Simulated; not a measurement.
# What other settings do to the phonons of Be2Sn (model cell, started as antifluorite), part 2 of 2

Wanted: the effect of changed and faulty phonon settings on Be2Sn (model cell, started as antifluorite).

DFT PBEsol, scalar-relativistic, plane waves, PAW.

So far, highest frequency on the path or at a solved wavevector (cm⁻¹): step 3 (the dispersion) 458.

The structure was built from a prototype and need not be the compound's stable phase.

### Step 4. Test: field response on

The change under test: field response on. The response to a static field needs a gap. Against the base run the input also has no q mesh and a cap on SCF iterations.

The input, input.yaml:

```yaml
crystal:
  lattice:
    - [0.0, 2.8806534513, 2.8806534513]
    - [2.8806534513, 0.0, 2.8806534513]
    - [2.8806534513, 2.8806534513, 0.0]
  atoms:
    - { symbol: Sn, position: [0.0, 0.0, 0.0] }
    - { symbol: Be, position: [0.25, 0.25, 0.25] }
    - { symbol: Be, position: [0.75, 0.75, 0.75] }
kpoints:
  mp_grid: { grid: [12, 12, 12] }
hamiltonian:
  xc: pbesol
scf:
  occupations: { method: methfessel_paxton, width: 0.15 }
  max_iter: 70
output:
  eigenvalues: true
phonons:
  method: dfpt
  dielectric: true
  rigid_motions: translations
```

The run is started by

```console
> dft run input.yaml --threads 4 --pin off --max-ram 7168MiB --backend cpu --events-out ev --progress --plain --runs-dir out
```

Numbers of over 12 decimals in the logs are rounded to 6 here.

The log of the run:

```text
Engine: dft, aarch64-unknown-linux-gnu
Pseudopotentials: kind: paw
Pseudopotential: Sn, paw, valence charge 14, recommended cutoff 420 eV (normal), Sn.paw
Pseudopotential: Be, paw, valence charge 2, recommended cutoff 420 eV (normal), Be.paw
Functional definition: PBEsol
  exchange = pbesol_x
  correlation = pbesol_c
Crystal: 3 atoms, lattice volume = 47.808 Å³
Basis set: ecut = 420 eV, 941 PW (Γ), exchange–correlation on 60×60×60 points (8 copies of the dense FFT grid, shifted against one another)
Bands: 13, of which v1, the nominal top of the filled ones, is band 9 counted from 1 (8 counted from 0)
Symmetry: 48 space group operations
k-points: 280 of 1728 (irreducible under 4 space group operations, time reversal used)
Non-local potential: Sn, projectors of the file, l = 0: 2, l = 1: 2, l = 2: 2, l = 3: 2
Non-local potential: Be, projectors of the file, l = 0: 2, l = 1: 2, l = 2: 1
PAW form: soft (Blöchl's): semilocal exchange-correlation on the pseudo side does not see the compensation charge
PAW frozen core: Sn, regenerated for the run's functional, and the local potential with it (the file was generated under x = pbe(κ = 0.804, μ = 0.219515), c = pbe(β = 0.066725))
PAW frozen core: Be, regenerated for the run's functional, and the local potential with it (the file was generated under x = pbe(κ = 0.804, μ = 0.219515), c = pbe(β = 0.066725))
PAW one-centre angular grid: Sn, 590 points (default); XC on 64 Gauss nodes
PAW one-centre angular grid: Be, 110 points (default); XC on 64 Gauss nodes
Initial density: superposition of atomic densities (neutral atoms: chi_scale 0, normalization atom), corrected by the library's trained network
Initial wavefunctions: pseudopotential atomic-orbital guess
Functional: x = pbesol(κ = 0.804, μ = 0.123457), c = pbesol(β = 0.046)
SCF iter   1: F=—  HF=-6128.936243 eV  |F-HF|=—  |Δ(HF+E_count)|=         —  Δρ=3.66e-3  dr2=7.78e-3  ethr=1.77e-3  ⟨swp⟩=5.1  Hψ=20932  notcnv=0
preconditioner: auto → none  [insulator: Δε(μ)=0.108 eV  Ē_g=17.394 eV  σ=0.150 eV  W_gap=0.57  n_scr=14 (ndim 8)  ℏωp=22.8 eV  f_vac=0.005  D(μ)=0.38/eV (n_scr^D=0)  ε∞_Penn≈2.7]
SCF iter   2: F=—  HF=-6128.934366 eV  |F-HF|=—  |Δ(HF+E_count)|=   1.88e-3  S|Δr|=    0.00e0  Δρ=1.97e-3  dr2=1.82e-3  ethr=4.32e-5  ⟨swp⟩=1.0  Hψ=5900  notcnv=0
SCF iter   3: F=—  HF=-6128.934521 eV  |F-HF|=—  |Δ(HF+E_count)|=   1.55e-4  S|Δr|=    0.00e0  Δρ=1.06e-3  dr2=6.14e-4  ethr=1.01e-5  ⟨swp⟩=2.0  Hψ=6156  notcnv=0
SCF iter   4: F=—  HF=-6128.934191 eV  |F-HF|=—  |Δ(HF+E_count)|=   3.30e-4  S|Δr|=    0.00e0  Δρ=2.78e-4  dr2=3.28e-5  ethr=3.41e-6  ⟨swp⟩=2.1  Hψ=6042  notcnv=0
SCF iter   5: F=—  HF=-6128.934178 eV  |F-HF|=—  |Δ(HF+E_count)|=   1.21e-5  S|Δr|=    0.00e0  Δρ=1.50e-4  dr2=8.39e-6  ethr=1.82e-7  ⟨swp⟩=2.0  Hψ=6151  notcnv=0
SCF iter   6: F=—  HF=-6128.934175 eV  |F-HF|=—  |Δ(HF+E_count)|=   3.30e-6  S|Δr|=    0.00e0  Δρ=7.22e-5  dr2=2.05e-6  ethr=4.66e-8  ⟨swp⟩=2.0  Hψ=6102  notcnv=0
SCF iter   7: F=—  HF=-6128.934175 eV  |F-HF|=—  |Δ(HF+E_count)|=   3.99e-7  S|Δr|=    0.00e0  Δρ=1.86e-5  dr2=1.32e-7  ethr=1.14e-8  ⟨swp⟩=2.6  Hψ=5904  notcnv=0
SCF iter   8: F=—  HF=-6128.934175 eV  |F-HF|=—  |Δ(HF+E_count)|=   6.67e-8  S|Δr|=    0.00e0  Δρ=2.11e-6  dr2=1.56e-9  ethr=7.35e-10  ⟨swp⟩=2.0  Hψ=5871  notcnv=0
SCF iter   9: F=-6128.934175 eV  HF=-6128.934175 eV  |F-HF|=1.82e-12  |Δ(HF+E_count)|=  6.88e-10  S|Δr|=    0.00e0  Δρ=9.28e-8  dr2=2.85e-12  ethr=1.00e-12  ⟨swp⟩=5.2  Hψ=19183  notcnv=0
SCF 1 converged in 9 iterations: F = -6128.934175 eV  dr2 = 2.85e-12
[...]
Step failed. What follows is not a result of the run: it is the report of the last solve that finished, which converged after 9 SCF iterations.
Free energy (F): -6128.934175 eV
Harris-Foulkes:  -6128.934175 eV  (|F-HF|=1.82e-12)
Internal energy: -6128.934991 eV  (E = F + TS)
E sigma→0 (E₀):  -6128.934379 eV
Entropy (-TS):   0.000816 eV (0.272 meV/atom)
Fermi energy:    8.944193 eV
--- Per-component energies (eV) ---
  E_band       = -94.757584
  E_kinetic    = 226.317464
  E_local      = -1085.996438  (includes V_loc(G=0)·N_el)
  E_nonlocal   = -21.225888
  E_hartree    = 642.406537
  E_xc         = -416.473472
  E_vxc        = -136.388821  (∫ρ·V_xc dr)
  E_paw        = -4182.283860  (= ΣΔE_a)
  E_vpaw       = -362.276982  (= ΣTr[D̂ρ^β])
  E_aug_tail   = -0.000001  (compensation charges beyond the density's cutoff)
  E_ewald      = -1291.983236
  E_core_change = 0.303902  (= ΣΔE_core)
  E_smearing   = 0.000816  (= −TS)
  E_closure    = -0.000000  (closes the sum)
  Σ components = -6128.934175   (vs F -6128.934175, Δ=0.00e0)
--- Band table (eV; the first three rows and the last of 280) ---
  k-point 0: bands = [... 5 lower, -2.4664, 9.7333, 9.7333, 9.7333, 9.9531, 9.9531, 9.9531, 12.8135]
  k-point 1: bands = [... 5 lower, -2.3848, 8.3066, 9.1941, 9.1941, 10.4936, 10.4936, 10.7940, 13.0176]
  k-point 2: bands = [... 5 lower, -2.1417, 6.6586, 8.6465, 8.6465, 10.9226, 10.9226, 11.0185, 13.3423]
  k-point 279: bands = [... 5 lower, 0.6921, 3.6715, 3.6715, 4.5091, 11.7372, 11.7372, 13.1480, 13.6026]
End of that report.
Error: Γ-DFPT ε∞ and Z* are undefined for a ground state with partly filled bands, as here, since free carriers in a crystal screen a static homogeneous field. In a gapped crystal the cause is smearing tails, as with the default Fermi–Dirac width of 0.1 eV at gaps under some 2 eV. If the crystal has a gap, set `scf.occupations.method: fixed`, or, in a phonon run without `phonons.dynamical_quadrupoles`, leave `phonons [...]
```

Run time: 3.5 s. Hardware: 4 threads of Arm Neoverse V2, shared host; peak memory 0.44 GiB.

The run ended with an error after its SCF cycle had converged; no result of it is taken.

The fault put into the input: a field response asked of a metal.

### Step 5. Test: cold smearing 0.2 eV

The change under test: cold smearing 0.2 eV. Smearing changes how the states near the Fermi level or the gap screen a displacement. Against the base run the input also has a 2×2×2 q mesh.

input.yaml, the sections that differ from step 4:

```yaml
scf:
  occupations: { method: cold, width: 0.2 }
phonons:
  method: dfpt
  qmesh: [2, 2, 2]
  temperatures: { t_max: 1000, t_step: 50 }
  qpath:
    path:
      - [[0.0, 0.0, 0.0], [0.5, 0.0, 0.5], [0.625, 0.25, 0.625]]
      - [[0.375, 0.375, 0.75], [0.0, 0.0, 0.0], [0.5, 0.5, 0.5], [0.5, 0.25, 0.75], [0.5, 0.0, 0.5]]
    npoints: 10
# crystal, kpoints, hamiltonian, output: as in step 4
```

The log of the run:

```text
[...]
Crystal: 3 atoms, lattice volume = 47.808 Å³
Basis set: ecut = 420 eV, 941 PW (Γ), exchange–correlation on 60×60×60 points (8 copies of the dense FFT grid, shifted against one another)
Bands: 13, of which v1, the nominal top of the filled ones, is band 9 counted from 1 (8 counted from 0)
Symmetry: 48 space group operations
k-points: 72 of 1728
[...]
SCF iter   1: F=—  HF=-6128.936572 eV  |F-HF|=—  |Δ(HF+E_count)|=         —  Δρ=3.67e-3  dr2=7.82e-3  ethr=1.77e-3  ⟨swp⟩=5.1  Hψ=5325  notcnv=0
[...]
SCF iter  10: F=-6128.934491 eV  HF=-6128.934491 eV  |F-HF|=1.82e-12  |Δ(HF+E_count)|=  3.82e-10  S|Δr|=    0.00e0  Δρ=6.89e-8  dr2=1.82e-12  ethr=1.00e-12  ⟨swp⟩=5.1  Hψ=4773  notcnv=0
SCF 1 converged in 10 iterations: F = -6128.934491 eV  dr2 = 1.82e-12
[...]
SCF iter   5: F=-6128.934491 eV  HF=-6128.934491 eV  |F-HF|=7.28e-12  |Δ(HF+E_count)|=  9.09e-13  S|Δr|=    0.00e0  Δρ=1.38e-7  dr2=7.44e-12  ethr=1.00e-12  ⟨swp⟩=2.0  Hψ=1584  notcnv=0
SCF 2 converged in 5 iterations: F = -6128.934491 eV  dr2 = 7.44e-12
[...]
SCF converged after 10 iterations
[...]
Free energy (F): -6128.934491 eV
[...]
Internal energy: -6128.933984 eV  (E = F + TS)
E sigma→0 (E₀):  -6128.934322 eV
Entropy (-TS):   -0.000507 eV (-0.169 meV/atom)
Fermi energy:    8.928608 eV
[...]
--- Band table (eV; the first three rows and the last of 72) ---
  k-point 0: bands = [... 5 lower, -2.4664, 9.7332, 9.7332, 9.7332, 9.9531, 9.9531, 9.9531, 12.8134]
  k-point 1: bands = [... 5 lower, -2.3848, 8.3065, 9.1940, 9.1940, 10.4936, 10.4936, 10.7939, 13.0175]
  k-point 2: bands = [... 5 lower, -2.1417, 6.6585, 8.6465, 8.6465, 10.9225, 10.9225, 11.0185, 13.3422]
  k-point 71: bands = [... 5 lower, 0.6921, 3.6714, 3.6714, 4.5090, 11.7371, 11.7371, 13.1480, 13.6026]
[...]
ASR residual: 1.975e-5 → 0.000e0 eV/Å²; symmetrization residual: 1.061e-7 eV/Å²
  ASR residual per site (eV/Å²): 1.98e-5 2.44e-6 2.44e-6
  Γ frequencies (cm⁻¹): 0.00 0.00 0.00 297.55 297.55 297.55 357.15 357.15 357.15
--- Phonons (arbitrary-q DFPT): 3 irreducible q on the 2×2×2 mesh ---
[...]
interpolated dispersion: 62 rows × 9 modes
[...]
```

The job ended after 39 s (4 threads; peak memory 1 GiB).

Numbers from this step:

| Property | Result |
| --- | --- |
| sum-rule residual before enforcement | 1.98e-5 eV/Å² |
| lowest frequency on the path | -116.2 cm⁻¹ |
| highest frequency on the path or at a solved wavevector | 458.1 cm⁻¹ |
| highest optical mode at the zone centre (no LO-TO term) | 357.1 cm⁻¹ |
| lowest optical zone-centre mode | 297.6 cm⁻¹ |
| lowest mode on the q mesh (acoustic modes at Γ apart) | -116.2 cm⁻¹ |

Frequencies (cm⁻¹) solved at each irreducible wavevector; negative means imaginary. Frequencies by wavevector, by row:

```tsv
q in reciprocal lattice units	star	mode 1	mode 2	mode 3	mode 4	mode 5	mode 6	mode 7	mode 8	mode 9
0 0 0	1	0	0	0	297.6	297.6	297.6	357.1	357.1	357.1
0 0 -0.5	4	-68.9	-68.9	137.7	331	331	361.7	361.7	380.2	458.1
0 -0.5 -0.5	3	-116.2	-116.2	161.6	346.1	346.1	348	348	395.2	433.3
```

Patterns of degenerate modes are one choice out of their space. The modes at Γ (shares of kinetic energy by element, %):

```tsv
mode	frequency (cm⁻¹)	symmetry	Sn %	Be %
1	0.0	acoustic	87	13
2	0.0	acoustic	87	13
3	0.0	acoustic	87	13
4	297.6	T2g	0	100
5	297.6	T2g	0	100
6	297.6	T2g	0	100
7	357.1	T1u	13	87
8	357.1	T1u	13	87
9	357.1	T1u	13	87
```

With cold smearing 0.2 eV the modes at Γ move by up to 0.5 cm⁻¹.

### Step 6. Test: Fermi-Dirac smearing 0.025 eV

The change under test: Fermi-Dirac smearing 0.025 eV. Smearing changes how the states near the Fermi level or the gap screen a displacement. Against the base run the input also has a 2×2×2 q mesh.

Changes to input.yaml since step 5:

```diff
@@ -14,3 +14,3 @@
 scf:
-  occupations: { method: cold, width: 0.2 }
+  occupations: { method: fermi_dirac, width: 0.025 }
 output:
```

The log of the run:

```text
[...]
Crystal: 3 atoms, lattice volume = 47.808 Å³
Basis set: ecut = 420 eV, 941 PW (Γ), exchange–correlation on 60×60×60 points (8 copies of the dense FFT grid, shifted against one another)
Bands: 13, of which v1, the nominal top of the filled ones, is band 9 counted from 1 (8 counted from 0)
Symmetry: 48 space group operations
k-points: 72 of 1728
[...]
SCF iter   1: F=—  HF=-6128.937074 eV  |F-HF|=—  |Δ(HF+E_count)|=         —  Δρ=3.66e-3  dr2=7.76e-3  ethr=1.77e-3  ⟨swp⟩=6.0  Hψ=5761  notcnv=0
[...]
SCF iter   9: F=-6128.934990 eV  HF=-6128.934990 eV  |F-HF|=1.82e-12  |Δ(HF+E_count)|=  5.49e-10  Δρ=1.17e-7  dr2=4.32e-12  ethr=1.00e-12  ⟨swp⟩=5.2  Hψ=4906  notcnv=0
SCF 1 converged in 9 iterations: F = -6128.934990 eV  dr2 = 4.32e-12
[...]
SCF iter   5: F=-6128.934990 eV  HF=-6128.934990 eV  |F-HF|=0.00e0  |Δ(HF+E_count)|=  1.09e-11  Δρ=4.16e-8  dr2=5.15e-13  ethr=1.00e-12  ⟨swp⟩=1.0  Hψ=2163  notcnv=0
SCF 2 converged in 5 iterations: F = -6128.934990 eV  dr2 = 5.15e-13
[...]
SCF converged after 9 iterations
Free energy (F): -6128.934990 eV
[...]
Internal energy: -6128.934460 eV  (E = F + TS)
E sigma→0 (E₀):  -6128.934725 eV
Entropy (-TS):   -0.000530 eV (-0.177 meV/atom)
Fermi energy:    8.931053 eV
[...]
--- Band table (eV; the first three rows and the last of 72) ---
  k-point 0: bands = [... 5 lower, -2.4664, 9.7333, 9.7333, 9.7333, 9.9532, 9.9532, 9.9532, 12.8135]
  k-point 1: bands = [... 5 lower, -2.3847, 8.3066, 9.1941, 9.1941, 10.4937, 10.4937, 10.7940, 13.0177]
  k-point 2: bands = [... 5 lower, -2.1416, 6.6586, 8.6466, 8.6466, 10.9226, 10.9226, 11.0186, 13.3424]
  k-point 71: bands = [... 5 lower, 0.6922, 3.6715, 3.6715, 4.5091, 11.7373, 11.7373, 13.1480, 13.6026]
[...]
ASR residual: 1.899e-4 → 0.000e0 eV/Å²; symmetrization residual: 6.515e-7 eV/Å²
  ASR residual per site (eV/Å²): 1.90e-4 4.76e-6 4.76e-6
  Γ frequencies (cm⁻¹): 0.00 0.00 0.00 306.93 306.93 306.93 357.66 357.66 357.66
--- Phonons (arbitrary-q DFPT): 3 irreducible q on the 2×2×2 mesh ---
[...]
interpolated dispersion: 62 rows × 9 modes
[...]
```

Wall time 36 s (4 threads); peak memory 1 GiB.

This step gave:

| Item | Value |
| --- | --- |
| sum-rule residual before enforcement | 1.90e-4 eV/Å² |
| lowest frequency on the path | -115.4 cm⁻¹ |
| highest frequency on the path or at a solved wavevector | 457.8 cm⁻¹ |
| highest optical mode at the zone centre (no LO-TO term) | 357.7 cm⁻¹ |
| lowest optical zone-centre mode | 306.9 cm⁻¹ |
| lowest mode on the q mesh (acoustic modes at Γ apart) | -115.3 cm⁻¹ |

Frequencies (cm⁻¹) solved at each irreducible wavevector; negative means imaginary. Frequencies by wavevector, by row:

```tsv
q in reciprocal lattice units	star	mode 1	mode 2	mode 3	mode 4	mode 5	mode 6	mode 7	mode 8	mode 9
0 0 0	1	0	0	0	306.9	306.9	306.9	357.7	357.7	357.7
0 0 -0.5	4	-68.5	-68.5	137.6	331	331	361.2	361.2	380	457.8
0 -0.5 -0.5	3	-115.3	-115.3	161.6	346.5	346.5	348.2	348.2	395.1	433.5
```

Patterns of degenerate modes are one choice out of their space. Modes at Γ, with each element's share of the kinetic energy:

```tsv
mode	frequency (cm⁻¹)	symmetry	Sn %	Be %
1	0.0	acoustic	87	13
2	0.0	acoustic	87	13
3	0.0	acoustic	87	13
4	306.9	T2g	0	100
5	306.9	T2g	0	100
6	306.9	T2g	0	100
7	357.7	T1u	13	87
8	357.7	T1u	13	87
9	357.7	T1u	13	87
```

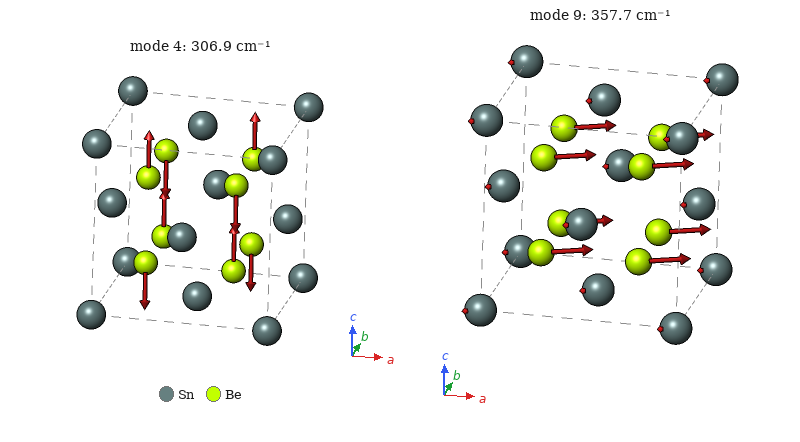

Displacement patterns of modes 4 and 9 at Γ; arrows are exaggerated. Some periodic images of atoms are drawn too.

With Fermi-Dirac smearing 0.025 eV the modes at Γ move by up to 9.5 cm⁻¹.

### Step 7. What came out

```
highest optical mode at the zone centre (no LO-TO term), base                          : 358 cm⁻¹
lowest optical zone-centre mode, base                                                  : 297 cm⁻¹
highest optical mode at the zone centre (no LO-TO term), cold smearing 0.2 eV          : 357 cm⁻¹
lowest optical zone-centre mode, cold smearing 0.2 eV                                  : 298 cm⁻¹
highest optical mode at the zone centre (no LO-TO term), Fermi-Dirac smearing 0.025 eV : 358 cm⁻¹
lowest optical zone-centre mode, Fermi-Dirac smearing 0.025 eV                         : 307 cm⁻¹
```

Of the tests that ran, the largest move (9.5 cm⁻¹) comes with Fermi-Dirac smearing 0.025 eV. With field response on the run ended with an error: a field response asked of a metal. With cold smearing 0.2 eV the modes at Γ move by up to 0.5 cm⁻¹. With Fermi-Dirac smearing 0.025 eV the modes at Γ move by up to 9.5 cm⁻¹. The base run itself has imaginary modes: it ran to its end, but the structure is not a minimum. With no gap, or one that is small against the smearing, the frequencies hang on the k mesh and the smearing, most of all near Kohn anomalies. Spin-orbit coupling is left out, which can matter for the heavy elements here. A phonon run warned that its eigensolver left some bands unconverged in a pass. The starting cell was built on a prototype and not taken from a measurement, so the phase need not exist. These are harmonic frequencies at zero temperature: anharmonic shifts, linewidths and thermal expansion are left out.

[Logs are printed without paths, hosts, clocks, repeated set-up lines and the standing remarks that a program may print on its own settings, such as how far it seeks lower states.]

[Hosts, paths, dates, database ids (printed as entryN), source tags and the programs' standing remarks are cut or masked in the printed files.]
